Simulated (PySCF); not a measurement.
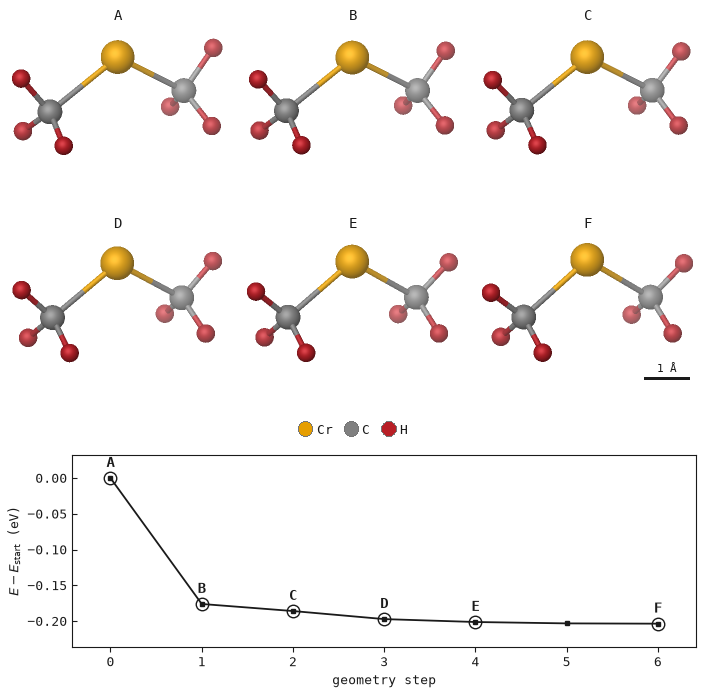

Frames of a relaxation of C2H6Cr (multiplicity 5), marked on the history of the run. Style: ball-and-stick. Shown at a tilt.

The start comes from GFN2-xTB. Its atoms were then displaced at random by about 0.03 Å.

Method: PBE0-D3(BJ)/def2-SVP geometry optimisation, gas phase (PySCF 2.14.0, density-fitted response routines). 

**What happens along the run?**

After 6 geometry steps the energy has fallen by 0.204 eV. The atom that moves furthest after the best rigid fit is an H atom (0.28 Å). By element the largest moves are H 0.28 Å, Cr 0.13 Å, C 0.11 Å. Some distances before and after: C–H 1.178 → 1.107 Å, C–Cr 2.093 → 2.030 Å, C–H 1.150 → 1.108 Å, C–H 1.066 → 1.103 Å. Bond angles that change, for instance: Cr–C–H 98.9° → 109.1°, Cr–C–H 101.2° → 108.8°, Cr–C–H 118.1° → 110.7°. From step 0 to 1: an H atom moves most (0.09 Å), energy −0.176 eV. From step 1 to 2: an H atom moves most (0.04 Å), energy −0.010 eV. From step 2 to 3: an H atom moves most (0.08 Å), energy −0.011 eV. From step 3 to 4: an H atom moves most (0.05 Å), energy −0.004 eV. From step 4 to 6: an H atom moves most (0.04 Å), energy −0.002 eV.

Cost: the PBE0-D3(BJ)/def2-SVP geometry optimisation behind this (9 atoms in its input) took 43 s of wall time on one thread of Intel Xeon Platinum 8488C, with a peak memory of 0.38 GiB. The host was shared with other jobs.
